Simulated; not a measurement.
# LiF (001) on Pd(100): work function and capacitance, part 2 of 5

Wanted: Δφ, ε and EOT of LiF (001) on Pd(100).

Plane-wave DFT, PBE-D3(BJ), built-in PAW.

So far, work function, upper face (eV): step 2 (the bare metal) 5.03.

### 3. Film on the metal, relaxed, 6 atoms, units 1

System of this step: 1 unit of LiF (001) on Pd(100). The cell holds 6 atoms: 4 Pd, 1 Li and 1 F. Cell: a = 2.850 Å, b = 2.850 Å, c = 25.730 Å, α = 90.0°, β = 90.0°, γ = 90.0°. Regions: metal, 4 atoms (4 Pd); film, 2 atoms (1 Li and 1 F). Vacuum lies along c.

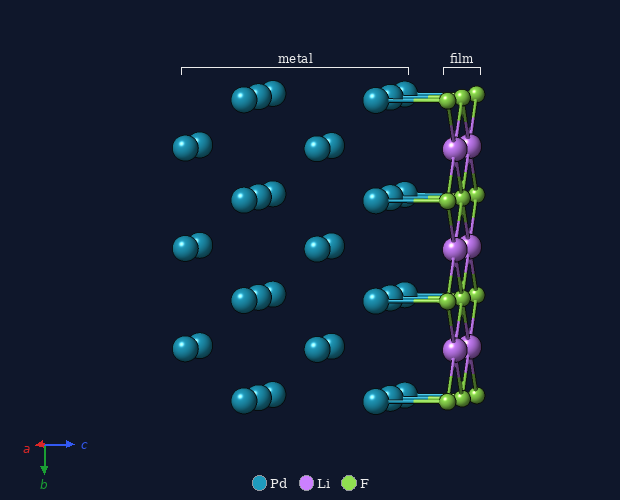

The cell of this step (palladium blue, lithium purple, fluorine green). 2×3×1 cells are drawn. Some periodic images of atoms are drawn too.

The structure is relaxed first, because levels and dipoles at a surface follow the positions of the outer atoms.

input.yaml reads:

```yaml
crystal:
  lattice:
    - [2.84964033, 0.0, 0.0]
    - [0.0, 2.84964033, 0.0]
    - [0.0, 0.0, 25.7302648962]
  atoms:
    - { symbol: Pd, position: [0.5, 0.5, 0.3497826406] }
    - { symbol: Pd, position: [0.0, 0.0, 0.4232663367] }
    - { symbol: Pd, position: [0.5, 0.5, 0.4967500328] }
    - { symbol: Pd, position: [0.0, 0.0, 0.5702337289] }
    - { symbol: Li, position: [0.5, 0.5, 0.6502173594] }
    - { symbol: F, position: [0.0, 0.0, 0.6502173594] }
kpoints:
  mp_grid: { grid: [12, 12, 1] }
hamiltonian:
  xc: pbe
  dispersion: d3bj
scf:
  occupations: { method: fermi_dirac, width: 0.1 }
  convergence: { dr2_threshold: 1.0e-09 }
efield:
  axis: 3
  dipole_correction: true
  ramp_position: 0.97
  ramp_width: 0.06
relax:
  f_tol: 0.01
  max_steps: 90
  constraints: [{ sites: [0, 1] }]
output:
  write_potential: true
  write_density: true
  volumetric_format: npy
```

On the command line:

```bash
$ dft run input.yaml --threads 8 --pin off --max-ram 12288MiB --backend cpu --events-out ev --progress --plain --runs-dir out
```

Numbers of over 12 decimals in the logs are rounded to 6 here.

The program printed:

```text
[...]
Crystal: 6 atoms, lattice volume = 208.941 Å³
Basis set: ecut = 420 eV, 4113 PW (Γ), exchange–correlation on 40×40×360 points (8 copies of the dense FFT grid, shifted against one another)
Bands: 50, of which v1, the nominal top of the filled ones, is band 41 counted from 1 (40 counted from 0)
Symmetry: 8 space group operations
[...]
k-points: 28 of 144
[...]
SCF iter   1: F=—  HF=-28907.616016 eV  |F-HF|=—  |Δ(HF+E_count)|=         —  Δρ=6.01e-3  dr2=3.43e-1  ethr=1.77e-3  p=0.145 e·Å  D=1.25e-1 V/Å  ΔV_dip=-3.23 eV  dr2_dipole=6.49e-3  V_vac-E_F(+/−)=1.56/4.78 eV  ⟨swp⟩=8.4  Hψ=5928  notcnv=0  defer=14
[...]
SCF iter  14: F=-28907.608390 eV  HF=-28907.608390 eV  |F-HF|=1.99e-9  |Δ(HF+E_count)|=   1.73e-9  Δρ=4.27e-7  dr2=7.27e-10  ethr=1.22e-12  p=0.149 e·Å  D=1.29e-1 V/Å  ΔV_dip=-3.32 eV  dr2_dipole=2.96e-11  V_vac-E_F(+/−)=1.73/5.05 eV  ⟨swp⟩=8.0  Hψ=7806  notcnv=0
SCF 1 converged in 14 iterations: F = -28907.608390 eV  dr2 = 7.27e-10
[...]
relax step   1: F+E_penalty+E_count = -28907.60838997 eV  Δ(F+E_penalty+E_count) = +0.000e0 eV  max|allowed force component| = 3.050e0 eV/Å  Δτ_max = 0.0000 Å  (14 SCF iters, accepted)
[...]
SCF iter  14: F=-28907.927893 eV  HF=-28907.927893 eV  |F-HF|=1.80e-8  |Δ(HF+E_count)|=   1.44e-8  Δρ=3.97e-7  dr2=6.76e-10  ethr=1.22e-12  p=0.072 e·Å  D=6.26e-2 V/Å  ΔV_dip=-1.61 eV  dr2_dipole=1.03e-13  V_vac-E_F(+/−)=3.42/5.03 eV  ⟨swp⟩=8.0  Hψ=8011  notcnv=0
SCF 2 converged in 14 iterations: F = -28907.927893 eV  dr2 = 6.76e-10
relax step   2: F+E_penalty+E_count = -28907.92789296 eV  Δ(F+E_penalty+E_count) = -3.195e-1 eV  max|allowed force component| = 1.181e0 eV/Å  Δτ_max = 0.0948 Å  (14 SCF iters, accepted)
[...]
SCF iter  13: F=-28908.036348 eV  HF=-28908.036348 eV  |F-HF|=5.93e-10  |Δ(HF+E_count)|=   2.08e-9  Δρ=4.32e-7  dr2=7.58e-10  ethr=1.22e-12  p=0.037 e·Å  D=3.24e-2 V/Å  ΔV_dip=-0.83 eV  dr2_dipole=1.01e-11  V_vac-E_F(+/−)=4.19/5.03 eV  ⟨swp⟩=7.9  Hψ=7577  notcnv=0
SCF 3 converged in 13 iterations: F = -28908.036348 eV  dr2 = 7.58e-10
relax step   3: F+E_penalty+E_count = -28908.03634787 eV  Δ(F+E_penalty+E_count) = -1.085e-1 eV  max|allowed force component| = 3.177e-1 eV/Å  Δτ_max = 0.1235 Å  (13 SCF iters, accepted)
[...]
relax step   4: F+E_penalty+E_count = -28908.07376674 eV  Δ(F+E_penalty+E_count) = -3.742e-2 eV  max|allowed force component| = 7.729e-2 eV/Å  Δτ_max = 0.1939 Å  (13 SCF iters, accepted)
SCF iter   1: F=—  HF=-28908.085584 eV  |F-HF|=—  |Δ(HF+E_count)|=         —  Δρ=2.92e-3  dr2=1.15e-1  ethr=1.17e-3  p=0.038 e·Å  D=3.25e-2 V/Å  ΔV_dip=-0.84 eV  dr2_dipole=2.30e-2  V_vac-E_F(+/−)=4.18/5.02 eV  ⟨swp⟩=4.0  Hψ=3129  notcnv=0  defer=59
[...]
SCF iter  13: F=-28908.077311 eV  HF=-28908.077311 eV  |F-HF|=1.53e-9  |Δ(HF+E_count)|=   5.91e-9  Δρ=3.10e-7  dr2=4.38e-10  ethr=1.22e-12  p=0.039 e·Å  D=3.34e-2 V/Å  ΔV_dip=-0.86 eV  dr2_dipole=1.00e-12  V_vac-E_F(+/−)=4.17/5.03 eV  ⟨swp⟩=7.8  Hψ=7532  notcnv=0
SCF 5 converged in 13 iterations: F = -28908.077311 eV  dr2 = 4.38e-10
relax step   5: F+E_penalty+E_count = -28908.07731110 eV  Δ(F+E_penalty+E_count) = -3.544e-3 eV  max|allowed force component| = 9.155e-3 eV/Å  Δτ_max = 0.0895 Å  (13 SCF iters, accepted)
NSCF: frozen V_eff on 28 k-points
[...]
WARN: The output density's exchange-correlation potential varies sharply where the density is thin. Do not read a vacuum level from v_tot or v_xc, or from such a field of the output density. On a cell that repeats whose density bears no net charge and no dipole along the vacuum's axis use v_es (v_loc + v_h of the components); under efield.dipole_correction with no amplitude use v_es + v_field, which holds any externa [...]
SCF converged after 13 iterations
Free energy (F): -28908.077311 eV
[...]
Internal energy: -28907.817410 eV  (E = F + TS)
E sigma→0 (E₀):  -28907.947361 eV
Entropy (-TS):   -0.259901 eV (-43.317 meV/atom)
Fermi energy:    3.026641 eV
Dipole field:    D = 0.033426 V/Å  (p = 0.038596 e·Å, saw-weighted, corrected)
Work function:   Φ+ = 4.1700 eV   Φ− = 5.0300 eV
[...]
--- Forces (eV/Å), atoms counted from 1 ---
  atom   1  Pd    -0.00000000     0.00000000     0.23245668
  atom   2  Pd    -0.00000000     0.00000000    -0.23176954
  atom   3  Pd     0.00000000     0.00000000    -0.00726623
  atom   4  Pd     0.00000000     0.00000000    -0.00037698
  atom   5  Li     0.00000000     0.00000000    -0.00220139
  atom   6  F     -0.00000000     0.00000000     0.00915486
  max |Σ_I F_I| component: 2.60e-6 eV/Å
--- Band table (eV; the first three rows and the last of 28) ---
  k-point 0: bands = [... 37 lower, 2.3423, 2.3423, 2.6896, 2.7273, 2.9699, 3.0884, 3.0884, 4.6700, ... 5 higher]
  k-point 1: bands = [... 37 lower, 2.2168, 2.5053, 2.6209, 2.6250, 2.9242, 3.0860, 3.1311, 4.9637, ... 5 higher]
  k-point 2: bands = [... 37 lower, 2.1433, 2.2412, 2.4664, 2.5010, 2.9283, 3.1516, 3.5000, 5.6404, ... 5 higher]
  k-point 27: bands = [... 37 lower, 3.0149, 3.0424, 3.3408, 3.4334, 6.9700, 6.9700, 9.4508, 9.4508, ... 5 higher]
--- Relaxed structure (5 steps of the walk, 5 accepted, 0 SCFs on fresh bases) ---
  F+E_penalty+E_count = -28908.07731110 eV   max|allowed force component| = 9.155e-3 eV/Å
  atoms:
    - { symbol: Pd, position: [0.5, 0.5, 0.349783] }
    - { symbol: Pd, position: [0.0, 0.0, 0.4232663367] }
    - { symbol: Pd, position: [0.5, 0.5, 0.494497] }
    - { symbol: Pd, position: [0, 0.0, 0.566690] }
    - { symbol: Li, position: [0.5, 0.5, 0.661790] }
    - { symbol: F, position: [0, 0.0, 0.666612] }
```

Elapsed: 18 s, on 8 threads of Arm Neoverse V2, shared host; peak memory 0.79 GiB; 2.3 min of CPU time.

The steps of the relaxation:

| step | energy less that of the first step (eV) | largest force component (eV/Å) |
| --- | --- | --- |
| 1 | 0.0000 | 3.0500 |
| 2 | -0.3195 | 1.1813 |
| 3 | -0.4280 | 0.3177 |
| 4 | -0.4654 | 0.0773 |
| 5 | -0.4689 | 0.0092 |

The run keeps the 8 symmetry operations that it works with, so distortions that break them were not tested.

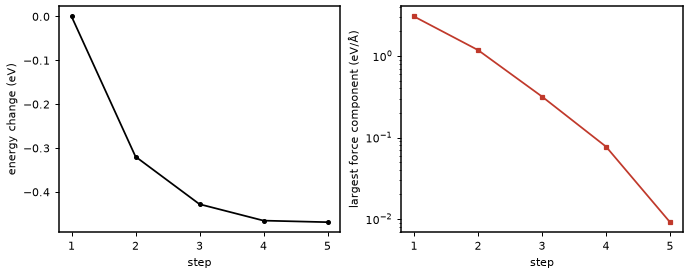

Energy and largest force along the relaxation.

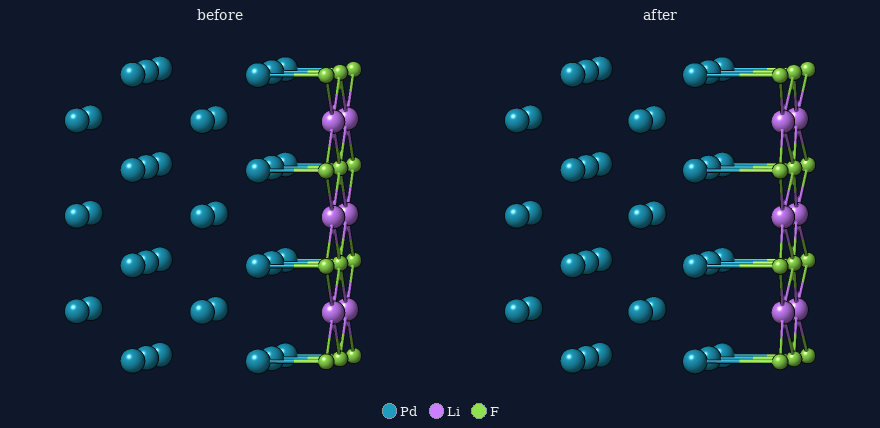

Before and after, at one scale.

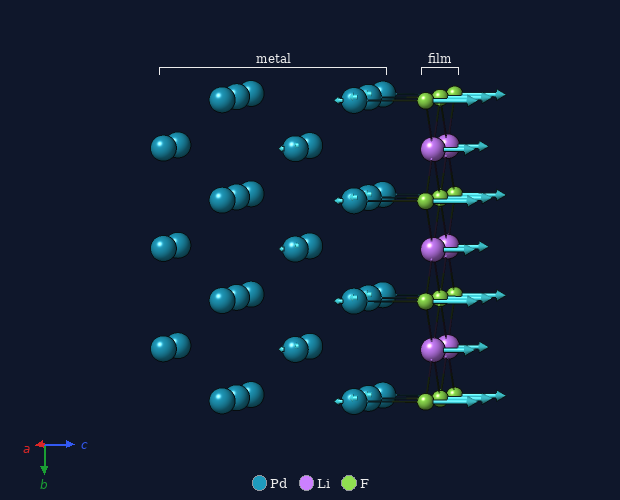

Displacements in the relaxation, exaggerated; the longest in the cell stands for 0.42 Å. 2×3×1 cells are drawn. Some periodic images of atoms are drawn too.

The atoms that moved most (Å):

| atom | dx | dy | dz | length |
| --- | --- | --- | --- | --- |
| F6 | 0.000 | 0.000 | 0.422 | 0.422 |
| Li5 | 0.000 | 0.000 | 0.298 | 0.298 |
| Pd4 | 0.000 | 0.000 | -0.091 | 0.091 |
| Pd3 | 0.000 | 0.000 | -0.058 | 0.058 |

Final coordinates:

```xyz
6
Lattice="2.8496 0.0000 0.0000 0.0000 2.8496 0.0000 0.0000 0.0000 25.7303" Properties=species:S:1:pos:R:3
Pd    1.4248    1.4248    9.0000
Pd    0.0000    0.0000   10.8908
Pd    1.4248    1.4248   12.7235
Pd    0.0000    0.0000   14.5811
Li    1.4248    1.4248   17.0280
F     0.0000    0.0000   17.1521
```

Numbers from this step:

- energy at zero smearing: -28907.9474 eV
- work function, upper face: 4.170 eV
- work function, lower face: 5.030 eV
- dipole along the normal: 0.03860 e·Å
- step between the vacuum levels: -0.8600 eV

Running mean over 1.891 and then 2.015 Å of the planar mean; the ramp of the sawtooth is left out. The electron's electrostatic potential energy less the Fermi level by z:

| z (Å) | electron's electrostatic potential energy less the Fermi level (eV) |
| --- | --- |
| 4 | 5.03 |
| 5 | 5.02 |
| 6 | 4.94 |
| 7 | 3.66 |
| 8 | -1.31 |
| 9 | -6.41 |
| 10 | -7.86 |
| 11 | -8.22 |
| 12 | -8.40 |
| 13 | -8.25 |
| 14 | -7.89 |
| 15 | -5.41 |
| 16 | -2.79 |
| 17 | -2.28 |
| 18 | 0.238 |
| 19 | 3.42 |
| 20 | 4.15 |
| 21 | 4.17 |
| 22 | 4.17 |

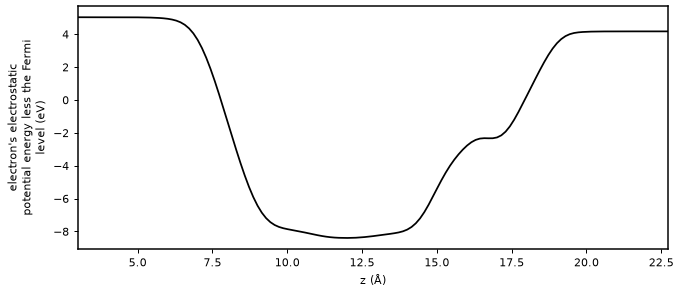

Electron's electrostatic potential energy less the Fermi level, plotted against z.

The relaxation took 5 steps and lowered the energy by 0.47 eV; the largest force on the free atoms ends at 0.0092 eV/Å.

The work function is now 4.17 eV, -0.86 eV from the bare metal.

### 4. Single point, 6 atoms, units 1, field 0.1 V/Å

A sawtooth potential applies the field, turning back in the middle of the vacuum. With the dipole correction the typed value is the field outside the slab. The induced dipole is small, so the SCF threshold is tight.

input.yaml reads:

```yaml
crystal:
  lattice:
    - [2.84964033, 0.0, 0.0]
    - [0.0, 2.84964033, 0.0]
    - [0.0, 0.0, 25.7302648962]
  atoms:
    - { symbol: Pd, position: [0.5, 0.5, 0.3497826406] }
    - { symbol: Pd, position: [0.0, 0.0, 0.4232663367] }
    - { symbol: Pd, position: [0.5, 0.5, 0.4944965394] }
    - { symbol: Pd, position: [0.0, 0.0, 0.5666902075] }
    - { symbol: Li, position: [0.5, 0.5, 0.6617898425] }
    - { symbol: F, position: [0.0, 0.0, 0.6666117305] }
kpoints:
  mp_grid: { grid: [12, 12, 1] }
hamiltonian:
  xc: pbe
  dispersion: d3bj
scf:
  occupations: { method: fermi_dirac, width: 0.1 }
  convergence: { dr2_threshold: 1.0e-10 }
efield:
  axis: 3
  dipole_correction: true
  ramp_position: 0.97
  ramp_width: 0.06
  amplitude: 0.1
output:
  write_potential: true
  write_density: true
  volumetric_format: npy
```

The program printed:

```text
[...]
Crystal: 6 atoms, lattice volume = 208.941 Å³
Basis set: ecut = 420 eV, 4113 PW (Γ)
Bands: 50, of which v1, the nominal top of the filled ones, is band 41 counted from 1 (40 counted from 0)
Symmetry: 8 space group operations
[...]
k-points: 28 of 144
[...]
SCF iter   1: F=—  HF=-28914.953937 eV  |F-HF|=—  |Δ(HF+E_count)|=         —  Δρ=1.10e-1  dr2=6.33e1  ethr=3.10e-3  p=0.049 e·Å  D=4.22e-2 V/Å  ΔV_dip=-1.09 eV  dr2_dipole=9.04e0  V_vac-E_F(+/−)=3.38/2.11 eV  ⟨swp⟩=9.0  Hψ=6040  notcnv=0  defer=6
[...]
SCF iter  17: F=-28908.083314 eV  HF=-28908.083314 eV  |F-HF|=1.46e-10  |Δ(HF+E_count)|=  7.71e-10  Δρ=1.14e-7  dr2=4.93e-11  ethr=1.00e-12  p=0.083 e·Å  D=7.16e-2 V/Å  ΔV_dip=-1.84 eV  dr2_dipole=1.30e-11  V_vac-E_F(+/−)=4.87/4.36 eV  ⟨swp⟩=15.0  Hψ=5932  notcnv=0
SCF 1 converged in 17 iterations: F = -28908.083314 eV  dr2 = 4.93e-11
[...]
SCF converged after 17 iterations
Free energy (F): -28908.083314 eV
[...]
Internal energy: -28907.823308 eV  (E = F + TS)
E sigma→0 (E₀):  -28907.953311 eV
Entropy (-TS):   -0.260006 eV (-43.334 meV/atom)
Fermi energy:    2.993182 eV
Dipole field:    D = 0.071564 V/Å  (p = 0.082634 e·Å, saw-weighted, corrected)
Work function:   not extracted (applied field tilts the vacuum); planar V_es + V_field profile in the machine report
[...]
--- Band table (eV; the first three rows and the last of 28) ---
  k-point 0: bands = [... 37 lower, 2.3087, 2.3087, 2.6565, 2.6936, 2.9363, 3.0549, 3.0549, 4.6315, ... 5 higher]
  k-point 1: bands = [... 37 lower, 2.1817, 2.4716, 2.5886, 2.5913, 2.8906, 3.0519, 3.0975, 4.9254, ... 5 higher]
  k-point 2: bands = [... 37 lower, 2.1084, 2.2083, 2.4327, 2.4674, 2.8947, 3.1180, 3.4658, 5.6013, ... 5 higher]
  k-point 27: bands = [... 37 lower, 2.9813, 3.0091, 3.3071, 3.3996, 6.9368, 6.9368, 9.4176, 9.4176, ... 5 higher]
```

Elapsed: 5.9 s, on 8 threads; peak memory 0.82 GiB.

In the SCF lines HF is the Harris–Foulkes energy and dr2 the Hartree energy of the density residual, in eV; the loop may stop once dr2 is under the threshold and the program's other checks hold. Hψ counts applications of the Hamiltonian.

This step gave:

```
energy at zero smearing : -28907.9533 eV
dipole along the normal : 0.08263 e·Å
```

The dipole is 0.0826 e·Å.

### 5. Single point, 6 atoms, units 1, field -0.1 V/Å

input.yaml: that of step 4 with these lines changed.

```diff
@@ -25,3 +25,3 @@
   ramp_width: 0.06
-  amplitude: 0.1
+  amplitude: -0.1
 output:
```

The program printed:

```text
[...]
Crystal: 6 atoms, lattice volume = 208.941 Å³
Basis set: ecut = 420 eV, 4113 PW (Γ)
Bands: 50, of which v1, the nominal top of the filled ones, is band 41 counted from 1 (40 counted from 0)
Symmetry: 8 space group operations
[...]
k-points: 28 of 144
[...]
SCF iter   1: F=—  HF=-28914.917987 eV  |F-HF|=—  |Δ(HF+E_count)|=         —  Δρ=1.10e-1  dr2=6.64e1  ethr=3.10e-3  p=-0.049 e·Å  D=-4.22e-2 V/Å  ΔV_dip=1.09 eV  dr2_dipole=1.08e1  V_vac-E_F(+/−)=2.19/3.47 eV  ⟨swp⟩=8.8  Hψ=6030  notcnv=0  defer=5
[...]
SCF iter  17: F=-28908.075593 eV  HF=-28908.075593 eV  |F-HF|=1.64e-10  |Δ(HF+E_count)|=   1.62e-9  Δρ=8.07e-8  dr2=2.68e-11  ethr=1.00e-12  p=-0.005 e·Å  D=-4.68e-3 V/Å  ΔV_dip=0.12 eV  dr2_dipole=4.89e-12  V_vac-E_F(+/−)=3.40/5.65 eV  ⟨swp⟩=15.3  Hψ=5682  notcnv=0
SCF 1 converged in 17 iterations: F = -28908.075593 eV  dr2 = 2.68e-11
[...]
SCF converged after 17 iterations
Free energy (F): -28908.075593 eV
[...]
Internal energy: -28907.815790 eV  (E = F + TS)
E sigma→0 (E₀):  -28907.945692 eV
Entropy (-TS):   -0.259803 eV (-43.300 meV/atom)
Fermi energy:    3.059121 eV
Dipole field:    D = -0.004684 V/Å  (p = -0.005409 e·Å, saw-weighted, corrected)
Work function:   not extracted (applied field tilts the vacuum); planar V_es + V_field profile in the machine report
[...]
--- Band table (eV; the first three rows and the last of 28) ---
  k-point 0: bands = [... 37 lower, 2.3750, 2.3750, 2.7215, 2.7600, 3.0025, 3.1210, 3.1210, 4.7054, ... 5 higher]
  k-point 1: bands = [... 37 lower, 2.2509, 2.5380, 2.6521, 2.6576, 2.9568, 3.1189, 3.1636, 4.9986, ... 5 higher]
  k-point 2: bands = [... 37 lower, 2.1771, 2.2732, 2.4991, 2.5337, 2.9609, 3.1842, 3.5331, 5.6750, ... 5 higher]
  k-point 27: bands = [... 37 lower, 3.0475, 3.0748, 3.3734, 3.4662, 7.0022, 7.0022, 9.4831, 9.4831, ... 5 higher]
```

Elapsed: 6 s, on 8 threads; peak memory 0.82 GiB.

This step gave:

```yaml
energy_at_zero_smearing: -28907.9457 eV
dipole_along_the_normal: -0.005409 e·Å
```

The dipole is -0.00541 e·Å.

### 6. Response with the atoms held, 6 atoms, units 1

This step: plane-wave DFT, PBE-D3(BJ), built-in PAW; a film on a metal in a field, atoms held.

The two fields give this film's response with the atoms held: the electronic part.

Numbers from this step:

* equivalent conductor thickness p/(ε₀AE): 9.809 Å
* distance between the outer atoms: 8.152 Å
* vacuum-equivalent thickness: -0.1313 Å
* film thickness: 2.571 Å

Local field over the applied field, running mean. From the potentials at -0.1 and 0.1 V/Å; running mean over 1.891 and then 2.015 Å. Local field over applied field against z:

| z (Å) | local field over applied field |
| --- | --- |
| 5 | 0.987 |
| 6 | 0.925 |
| 7 | 0.696 |
| 8 | 0.317 |
| 9 | 0.0516 |
| 10 | -0.00277 |
| 11 | 0.00410 |
| 12 | 0.00157 |
| 13 | -5.8e-4 |
| 14 | 0.0133 |
| 15 | 0.112 |
| 16 | 0.257 |
| 17 | 0.385 |
| 18 | 0.609 |
| 19 | 0.863 |
| 20 | 0.977 |
| 21 | 0.997 |

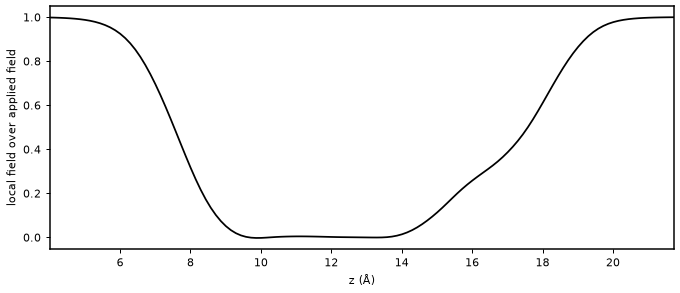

Local field over applied field, plotted against z.

The induced electron density oscillates, so the rows of the table below give means over windows of 1 Å about each position, cut where the curve ends. Its maxima inside the range that stand out by 2 % of the span (Å: e/Å³ per V/Å): 8.0: 0.00427, 9.0: 3.3e-4, 9.6: -1.4e-4, 10.6: 3.0e-4, 11.1: 2.6e-4, 13.3: 2.1e-4, 14.3: 5.8e-4, 14.9: 3.5e-4, 16.4: 0.00160, 17.2: 6.0e-5. Its minima: 8.7: -4.9e-4, 9.3: -3.7e-4, 10.0: -3.5e-4, 10.9: -1.6e-4, 12.4: -1.1e-4, 13.9: -2.1e-4, 14.6: -6.8e-4, 15.4: -0.00329, 17.0: -8.4e-4, 17.9: -0.00363.

Electrons, planar mean, per unit field. Induced electron density against z; means over each step:

| z (Å) | induced electron density (e/Å³ per V/Å) |
| --- | --- |
| 5 | 5.6e-5 |
| 6 | 3.7e-4 |
| 7 | 0.00185 |
| 8 | 0.00340 |
| 9 | -6.1e-5 |
| 10 | -1.9e-4 |
| 11 | 1.0e-4 |
| 12 | -6.7e-6 |
| 13 | 2.4e-5 |
| 14 | 5.1e-5 |
| 15 | -0.00132 |
| 16 | -5.4e-4 |
| 17 | -4.1e-5 |
| 18 | -0.00284 |
| 19 | -7.5e-4 |
| 20 | -9.5e-5 |
| 21 | -1.0e-5 |

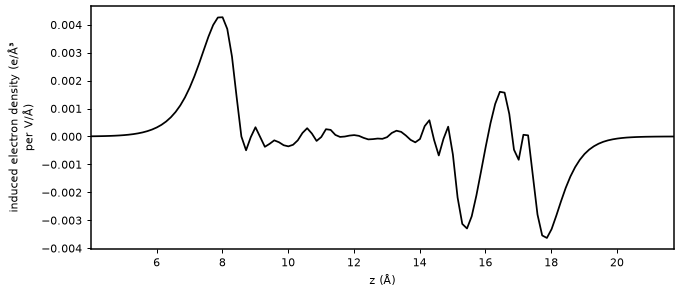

Induced electron density, plotted against z.

By hand: between -0.1 and 0.1 V/Å the dipole changes by 0.08804 e·Å, a slope of 0.4402 e·Å²/V. A perfect conductor of thickness t has p = ε₀AEt, so t = 180.95 × 0.4402 / 8.120 = 9.81 Å (e/ε₀ = 180.95 V·Å, A in Å²).

From the metal's top layer to the film's top atom it is 2.6 Å, gap included. Seen from far outside, the potential is that of a bare conductor whose surface lies 0.13 Å over the top atom: the vacuum-equivalent thickness, -0.13 Å.

(Continued in part 3 of 5.)

[Logs are printed without paths, hosts, clocks, repeated set-up lines and the standing remarks that a program may print on its own settings, such as how far it seeks lower states.]

[Hosts, paths, dates, database ids (printed as entryN), source tags and the programs' standing remarks are cut or masked in the printed files.]

[Maps of the electrostatic potential energy from the program leave out the sawtooth potential of an applied field or a dipole correction, so their vacuum need not be flat; planar profiles and work functions include it.]
